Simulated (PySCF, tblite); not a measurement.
# C4H11AsGeS: geometry, infrared bands and NMR shifts

What infrared bands and NMR shifts should C4H11AsGeS (`C=CC[CH2][Ge@H]([SH])[AsH2]`) show?

The runs use tblite 0.8.0 and PySCF 2.14.0, with density-fitted response routines of our own; the level of theory stands in each step. All values are computed, except where a source is named. Atoms are numbered from 0 throughout.

## (1) The starting structure

18 atoms, charge 0, multiplicity 1; geometry from: force field or distance geometry start.

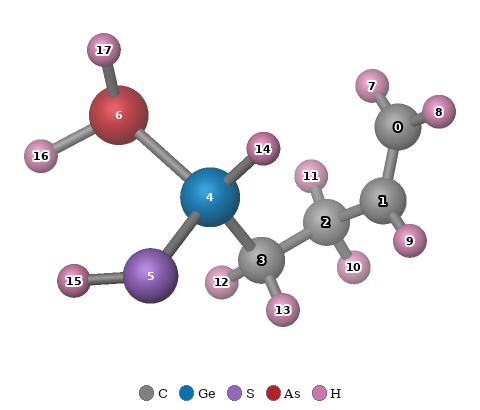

As it starts; carbon grey, germanium blue, sulfur purple, arsenic red, hydrogen pink, atoms numbered.

## (2) Optimising the geometry with GFN2-xTB

Job settings and geometry (Å):

```
{"job": {"kind": "relax", "xc": "GFN2-xTB", "basis": "xTB"}, "charge": 0, "multiplicity": 1}
C     -2.415600     0.895700     0.504700
C     -2.133400     0.139600    -0.566700
C     -1.336300    -1.100100    -0.274700
C     -0.053000    -1.019400    -1.051200
Ge     1.054200     0.480100    -0.576900
S      2.402900     0.822300    -2.331800
As     2.416900     0.123300     1.349400
H     -2.111300     0.645100     1.496900
H     -2.993200     1.793900     0.286100
H     -2.454300     0.414000    -1.550800
H     -1.906800    -1.946000    -0.733100
H     -1.226100    -1.321400     0.797600
H      0.507100    -1.969200    -0.945800
H     -0.290500    -0.916100    -2.134600
H      0.269200     1.801600    -0.360800
H      3.663900     0.238200    -2.057200
H      3.758300    -0.610300     0.975600
H      2.839300     1.535100     1.896800
```

On the command line:

```bash
$ OMP_NUM_THREADS=1 python probes_run.py task.json out
```

One launch serves the whole session: the jobs run in the order shown.

Standard output:

```text
step      E/eV     max force
  0    -589.60335    2.808
  1    -589.91985    2.000
  2    -590.19891    1.356
  3    -590.43243    1.280
  4    -590.55975    0.741
  5    -590.61265    0.588
  6    -590.64633    0.408
  7    -590.67251    0.503
  8    -590.69134    0.389
  9    -590.70474    0.252
 10    -590.71126    0.192
 11    -590.71616    0.166
 12    -590.72013    0.142
 13    -590.72342    0.164
 14    -590.72652    0.188
 15    -590.72969    0.187
 16    -590.73309    0.159
 17    -590.73643    0.141
 18    -590.73905    0.128
 19    -590.74074    0.103
 20    -590.74217    0.096
 21    -590.74401    0.125
 22    -590.74652    0.156
 23    -590.74944    0.155
 24    -590.75214    0.111
 25    -590.75410    0.095
 26    -590.75534    0.082
 27    -590.75636    0.094
 28    -590.75721    0.067
 29    -590.75788    0.067
 30    -590.75853    0.056
 31    -590.75932    0.082
 32    -590.76035    0.097
 33    -590.76151    0.086
 34    -590.76256    0.074
 35    -590.76341    0.071
 36    -590.76425    0.084
 37    -590.76534    0.099
 38    -590.76664    0.088
 39    -590.76783    0.075
 40    -590.76881    0.066
 41    -590.76977    0.088
 42    -590.77099    0.095
 43    -590.77268    0.089
 44    -590.77473    0.115
 45    -590.77708    0.113
 46    -590.77993    0.123
 47    -590.78304    0.186
 48    -590.78647    0.137
 49    -590.78988    0.114
 50    -590.79244    0.120
 51    -590.79401    0.114
 52    -590.79721    0.103
 53    -590.79951    0.085
 54    -590.80106    0.084
 55    -590.80214    0.093
 56    -590.80330    0.074
 57    -590.80501    0.104
 58    -590.80625    0.103
 59    -590.80717    0.075
 60    -590.80794    0.068
 61    -590.80863    0.074
 62    -590.80932    0.071
 63    -590.81025    0.070
 64    -590.81159    0.081
 65    -590.81319    0.124
 66    -590.81475    0.129
 67    -590.81657    0.093
 68    -590.81819    0.091
 69    -590.81963    0.104
 70    -590.82245    0.116
 71    -590.82482    0.102
 72    -590.82653    0.084
 73    -590.82776    0.077
 74    -590.82874    0.093
 75    -590.82995    0.075
 76    -590.83188    0.080
 77    -590.83329    0.095
 78    -590.83542    0.094
 79    -590.83719    0.079
 80    -590.83893    0.100
 81    -590.84047    0.138
 82    -590.84157    0.112
 83    -590.84316    0.081
 84    -590.84449    0.064
 85    -590.84541    0.080
 86    -590.84673    0.089
 87    -590.84811    0.088
 88    -590.84942    0.083
 89    -590.85085    0.086
 90    -590.85248    0.093
 91    -590.85448    0.099
 92    -590.85614    0.079
 93    -590.85725    0.058
 94    -590.85800    0.060
 95    -590.85851    0.068
 96    -590.85908    0.054
 97    -590.85971    0.056
 98    -590.86103    0.076
 99    -590.86201    0.088
100    -590.86360    0.085
101    -590.86476    0.069
102    -590.86568    0.048
103    -590.86630    0.051
104    -590.86690    0.067
105    -590.86750    0.060
106    -590.86813    0.063
107    -590.86874    0.041
108    -590.86927    0.051
109    -590.86973    0.055
110    -590.87022    0.056
111    -590.87075    0.057
112    -590.87139    0.061
113    -590.87211    0.076
114    -590.87277    0.076
115    -590.87322    0.045
116    -590.87349    0.031
117    -590.87367    0.031
118    -590.87389    0.036
119    -590.87421    0.041
120    -590.87459    0.044
121    -590.87492    0.036
122    -590.87514    0.032
123    -590.87528    0.027
124    -590.87541    0.027
125    -590.87555    0.025
126    -590.87568    0.027
127    -590.87579    0.026
128    -590.87588    0.023
129    -590.87597    0.022
130    -590.87605    0.025
131    -590.87614    0.030
132    -590.87631    0.035
133    -590.87663    0.036
134    -590.87709    0.040
135    -590.87747    0.035
136    -590.87769    0.029
137    -590.87781    0.025
138    -590.87791    0.028
139    -590.87802    0.025
140    -590.87820    0.021
141    -590.87827    0.020
142    -590.87840    0.022
143    -590.87850    0.022
144    -590.87860    0.022
145    -590.87869    0.023
146    -590.87881    0.024
147    -590.87896    0.029
148    -590.87915    0.040
149    -590.87936    0.041
150    -590.87959    0.036
151    -590.87983    0.029
152    -590.88005    0.028
153    -590.88019    0.037
154    -590.88029    0.030
155    -590.88037    0.018
156    -590.88046    0.021
157    -590.88053    0.017
158    -590.88058    0.015
159    -590.88060    0.012
160    -590.88062    0.009
```

Step by step: (not every step is listed)

```tsv
step	energy from step 0 (eV)	largest force (eV/Å)
0	0.0000	2.8079
1	-0.3165	1.9997
2	-0.5956	1.3557
3	-0.8291	1.2800
4	-0.9564	0.7411
5	-1.0093	0.5878
6	-1.0430	0.4075
7	-1.0692	0.5027
8	-1.0880	0.3885
22	-1.1432	0.1562
36	-1.1609	0.0837
50	-1.1891	0.1201
64	-1.2082	0.0812
78	-1.2321	0.0944
92	-1.2528	0.0790
106	-1.2648	0.0631
120	-1.2712	0.0436
134	-1.2737	0.0397
148	-1.2758	0.0398
155	-1.2770	0.0184
156	-1.2771	0.0205
157	-1.2772	0.0173
158	-1.2772	0.0151
159	-1.2772	0.0115
160	-1.2773	0.0088
```

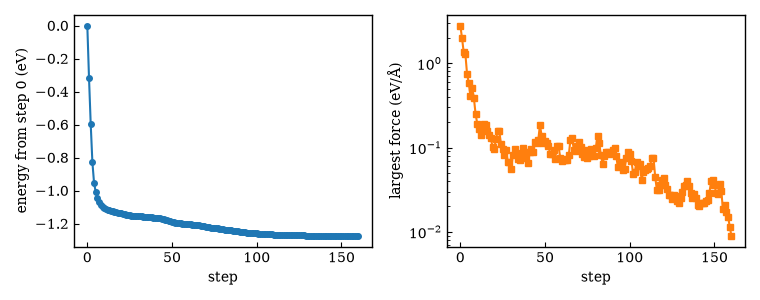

Energy and largest force along the relaxation.

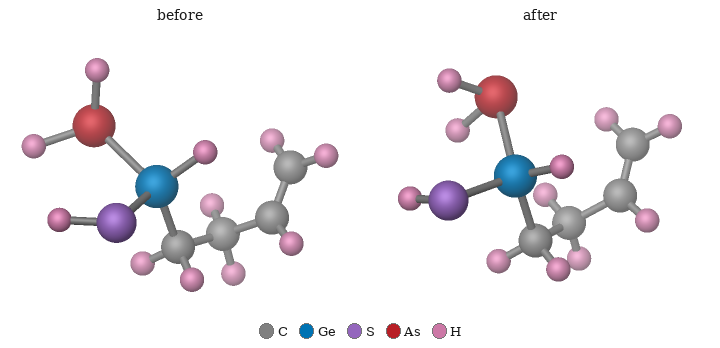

Before and after, at one scale.

Distances of close pairs at the start and the end, largest changes first:

```tsv
bond	before (Å)	after (Å)	change (Å)
C3–Ge4	1.923	2.014	+0.091
S5–H15	1.417	1.326	-0.090
As6–H17	1.572	1.499	-0.073
As6–H16	1.574	1.508	-0.066
Ge4–As6	2.386	2.424	+0.038
C3–H13	1.114	1.090	-0.024
C2–H10	1.119	1.095	-0.024
C2–C3	1.502	1.526	+0.024
```

The next job starts from the end point, and lists it.

## (3) Vibrational analysis with GFN2-xTB

Job settings and geometry (Å):

```
{"job": {"kind": "ir", "xc": "GFN2-xTB", "basis": "xTB"}, "charge": 0, "multiplicity": 1}
C     -2.148343     0.735175     0.859633
C     -1.993773     0.038811    -0.251522
C     -1.087945    -1.140310    -0.386812
C     -0.004542    -0.867124    -1.425681
Ge     1.106375     0.728376    -0.898008
S      2.985443     0.733786    -2.122129
As     1.447923     0.818330     1.500243
H     -1.636438     0.460771     1.772591
H     -2.805381     1.586178     0.914954
H     -2.526824     0.315128    -1.152823
H     -1.668630    -2.018107    -0.688380
H     -0.623015    -1.356271     0.582765
H      0.640842    -1.742760    -1.528014
H     -0.455305    -0.679339    -2.400336
H      0.408447     1.979243    -1.447527
H      3.567290    -0.225848    -1.415235
H      1.912925    -0.615849     1.469890
H      2.872191     1.256127     1.339975
```

Standard output:

```text
mode    cm-1     km/mol
  1      29.0      0.65
  2      66.8      2.95
  3      70.6      0.47
  4      92.6      2.31
  5     105.6      1.61
  6     113.3      4.61
  7     131.1     36.35
  8     138.2      5.90
  9     223.6      3.37
 10     235.4      0.10
 11     337.1      0.25
 12     369.4     54.62
 13     435.9      0.14
 14     530.3     29.01
 15     550.4    143.28
 16     571.5     46.56
 17     634.3     30.02
 18     646.2      1.14
 19     678.4     13.29
 20     745.8    110.08
 21     772.0     98.47
 22     887.5     17.58
 23     910.7     11.40
 24     934.8      0.37
 25    1009.0     99.19
 26    1012.8     41.24
 27    1021.0     20.75
 28    1065.4      1.89
 29    1153.5      5.24
 30    1184.3      2.88
 31    1250.4      3.81
 32    1274.3      1.61
 33    1319.2      0.08
 34    1406.7      0.72
 35    1449.2      0.56
 36    1472.9      4.92
 37    1711.7      6.80
 38    1775.2    417.24
 39    1867.5    647.77
 40    1932.5    514.93
 41    2426.7    130.41
 42    2910.9     53.98
 43    2933.8     37.46
 44    2943.6     57.14
 45    2973.6     26.92
 46    3041.0      9.12
 47    3049.7     69.00
 48    3120.8     34.10
```

The strongest bands and the atoms that carry them (share of the mass-weighted mode):

```tsv
cm⁻¹	km/mol	atoms
550	143.3	H14 50 %, H16 29 %
746	110.1	H15 54 %, H14 37 %
772	98.5	C3 27 %, H12 22 %, H14 18 %, H13 17 %
1009	99.2	H16 24 %, H9 24 %, H17 24 %, H7 18 %
1775	417.2	H14 98 %
1868	647.8	H16 98 %
1932	514.9	H17 98 %
2427	130.4	H15 97 %
```

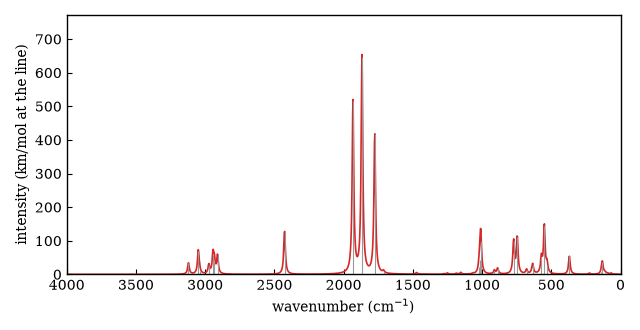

The infrared spectrum from these modes, unscaled. Lines are broadened to a width of 14 cm⁻¹ (Lorentzian).

## (4) NMR shieldings: PBE0/pcSseg-1

The job, as its differences from that of step 3:

```diff
@@ -1,2 +1,2 @@
-{"job": {"kind": "ir", "xc": "GFN2-xTB", "basis": "xTB"}, "charge": 0, "multiplicity": 1}
+{"job": {"kind": "nmr", "xc": "PBE0", "basis": "pcSseg-1"}, "charge": 0, "multiplicity": 1}
 C     -2.148343     0.735175     0.859633
```

Method: GIAO PBE0/pcSseg-1 NMR shielding, non-relativistic, gas phase.

Standard output:

```text
coarse grid: 68976 points
cycle   1  E = -4868.6662767763  dE = -9.836e-01  |g| = 1.143e+00  |ddm| = 3.960e+00
cycle   2  E = -4868.6344853683  dE =  3.179e-02  |g| = 1.085e+00  |ddm| = 1.253e+00
cycle   3  E = -4868.7625956244  dE = -1.281e-01  |g| = 1.584e-01  |ddm| = 8.598e-01
cycle   4  E = -4868.7663578082  dE = -3.762e-03  |g| = 4.525e-02  |ddm| = 1.841e-01
cycle   5  E = -4868.7667858110  dE = -4.280e-04  |g| = 9.244e-03  |ddm| = 5.076e-02
cycle   6  E = -4868.7668053705  dE = -1.956e-05  |g| = 3.624e-03  |ddm| = 1.040e-02
cycle   7  E = -4868.7668085358  dE = -3.165e-06  |g| = 9.697e-04  |ddm| = 3.785e-03
final grid: 141784 points
cycle   8  E = -4868.7668695712  dE =  1.749e-07  |g| = 1.517e-03  |ddm| = 3.928e-03
cycle   9  E = -4868.7668685621  dE =  1.009e-06  |g| = 2.511e-03  |ddm| = 3.785e-03
cycle  10  E = -4868.7668701703  dE = -1.608e-06  |g| = 2.106e-04  |ddm| = 2.261e-03
cycle  11  E = -4868.7668701823  dE = -1.200e-08  |g| = 2.667e-05  |ddm| = 2.109e-04
cycle  12  E = -4868.7668701824  dE = -9.823e-11  |g| = 5.803e-06  |ddm| = 2.573e-05
converged SCF energy = -4868.7668701824

GIAO shielding tensors (ppm)
atom      isotropic    diamagn.    paramagn.     s11        s22        s33       span
  0 C       61.407     255.083    -193.675    -49.595     77.025    156.792    206.387
  1 C       39.849     259.240    -219.391    -82.119     44.984    156.682    238.801
  2 C      149.851     248.975     -99.124    141.214    147.406    160.931     19.717
  3 C      156.838     252.835     -95.997    138.242    158.677    173.596     35.354
  4 Ge    1339.754    2756.803   -1417.049   1170.710   1406.422   1442.131    271.421
  5 S      692.090    1056.549    -364.459    609.112    694.887    772.271    163.159
  6 As    1891.538    2877.704    -986.166   1743.322   1933.087   1998.205    254.883
  7 H       26.074      32.105      -6.031     21.121     26.352     30.748      9.626
  8 H       26.361      29.364      -3.003     23.043     25.850     30.191      7.148
  9 H       25.711      32.026      -6.315     22.360     26.069     28.703      6.343
 10 H       29.004      30.006      -1.002     24.131     26.569     36.313     12.182
 11 H       29.811      33.453      -3.643     26.221     30.590     32.621      6.401
 12 H       30.395      32.157      -1.762     25.502     29.595     36.089     10.587
 13 H       30.052      32.010      -1.958     25.391     28.349     36.417     11.026
 14 H       26.502      29.593      -3.091     19.601     22.539     37.365     17.764
 15 H       31.732      30.279       1.454     23.246     29.999     41.952     18.707
 16 H       29.635      30.846      -1.211     22.716     25.954     40.236     17.520
 17 H       29.711      29.838      -0.127     21.367     25.376     42.388     21.020
```

Run time: 1.7 min. Hardware: 1 thread of Arm Neoverse N1, shared host; peak memory 1.1 GiB.

The references, computed at this level on geometries of the same kind, shield at (ppm): 1H TMS 31.72, 13C TMS 186.9, 33S CS2 504, 73Ge GeMe4 1331, 75As AsH3 1989. Their shielding less the atom's gives the shift. The references are single molecules in the gas phase. Shifts against hydride references such as AlH4− lie on their own scale. Atoms listed in one row are averaged.

```tsv
atoms	environment	σ (ppm)	δ (ppm)
C1	alkene CH	39.8	147.1
C0	terminal =CH2 carbon	61.4	125.5
C2	allylic sp3 CH2	149.9	37.1
C3	sp3 CH2 bonded to Ge	156.8	30.1
H9	hydrogen on an alkene CH	25.71	6.01
H7	hydrogen on a terminal =CH2 carbon	26.07	5.64
H8	hydrogen on a terminal =CH2 carbon	26.36	5.36
H14	hydrogen on a germanium bonded to C, As, S	26.50	5.21
H10	hydrogen on an allylic sp3 CH2	29.00	2.71
H16, H17	hydrogen on an arsenic bonded to Ge	29.67	2.04
H11	hydrogen on an allylic sp3 CH2	29.81	1.91
H13	hydrogen on an sp3 CH2 bonded to Ge	30.05	1.66
H12	hydrogen on an sp3 CH2 bonded to Ge	30.40	1.32
H15	hydrogen on a sulfur bonded to Ge	31.73	-0.02
Ge4	germanium bonded to C, As, S, H	1340	-9
S5	sulfur bonded to Ge, H	692	-188
As6	arsenic bonded to Ge, 2 H	1892	97
```

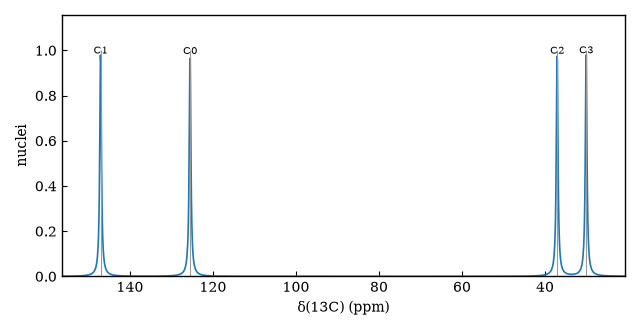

13C lines at the computed shifts, without couplings. Lines are broadened to a width of 0.47 ppm (Lorentzian).

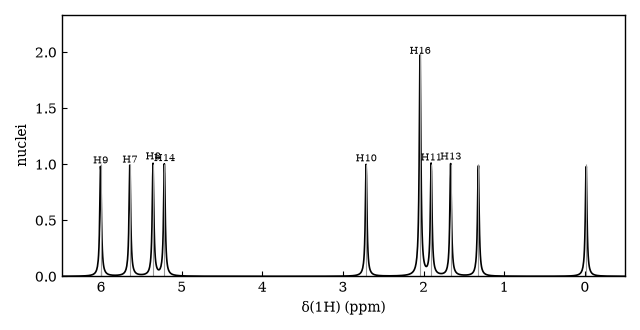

1H lines at the computed shifts, without couplings. Lines are broadened to a width of 0.02 ppm (Lorentzian).

Charges from the same density, by scheme (e):

```tsv
atoms	Mulliken	IAO	Hirshfeld	ESP fit
C0	-0.14	-0.32	-0.10	-0.46
C1	-0.27	-0.13	-0.04	-0.18
C2	-0.17	-0.25	-0.07	0.13
C3	-0.46	-0.48	-0.15	-0.48
Ge4	0.35	0.51	0.27	0.31
S5	-0.29	-0.31	-0.17	-0.38
As6	-0.25	-0.02	0.06	-0.13
```

ESP fit charges:

C0 -0.46; C1 -0.18; C2 0.13; C3 -0.48; Ge4 0.31; S5 -0.38; As6 -0.13; H7 0.18; H8 0.20; H9 0.16; H10 0.04; H11 0.05; H12 0.13; H13 0.16; H14 0.00; H15 0.19; H16 0.05; H17 0.04

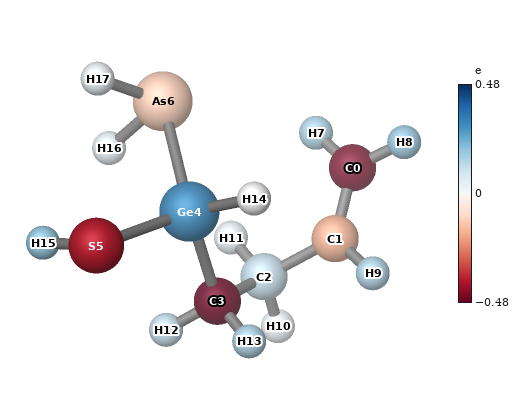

ESP fit charges, as colours on the atoms.

Mayer bond orders: C0–C1 1.97, C1–C2 1.02, C2–C3 1.02, C3–Ge4 0.92, Ge4–S5 1.06, Ge4–As6 0.96.

## (5) What came out

| quantity | value |
| --- | --- |
| strongest single infrared mode (GFN2-xTB) | 1868 cm⁻¹, 648 km/mol |
| zero-point energy (GFN2-xTB) | 79.4 kcal/mol |
| 13C shifts against TMS (PBE0/pcSseg-1) | 147.1, 125.5, 37.1, 30.1 ppm |
| 1H shifts against TMS (PBE0/pcSseg-1, means over atoms taken as alike) | 6.01, 5.64, 5.36, 5.21, 2.71, 2.04, 1.91, 1.66, 1.32, -0.02 ppm |
| 73Ge shifts against GeMe4 (PBE0/pcSseg-1) | -9 ppm |
| 33S shifts against CS2 (PBE0/pcSseg-1) | -188 ppm |
| 75As shifts against AsH3 (PBE0/pcSseg-1) | 97 ppm |

In words: Over 160 steps the energy fell by 1.277 eV; of the close pairs, C3–Ge4 changed most, 1.923 to 2.014 Å. No mode is imaginary among the 48: a minimum at this level. The strongest single mode, at 1868 cm⁻¹, moves mainly H16. GFN2-xTB is a fitted tight-binding method: band positions and strengths are rough. Its intensities can rank the bands wrongly. C1 (alkene CH) lies farthest downfield among carbon, at 147.1 ppm; an sp2 carbon of a C=C bond. The most deshielded hydrogen is H9 (hydrogen on an alkene CH), at 6.01 ppm: attached to an sp2 carbon and in the plane of the double bond. At PBE0/pcSseg-1: Shielding is most anisotropic at Ge4 (span 271 ppm, paramagnetic term -1417 ppm). Spin-orbit coupling is left out, which matters for shieldings and couplings at and beside the heavy atoms.
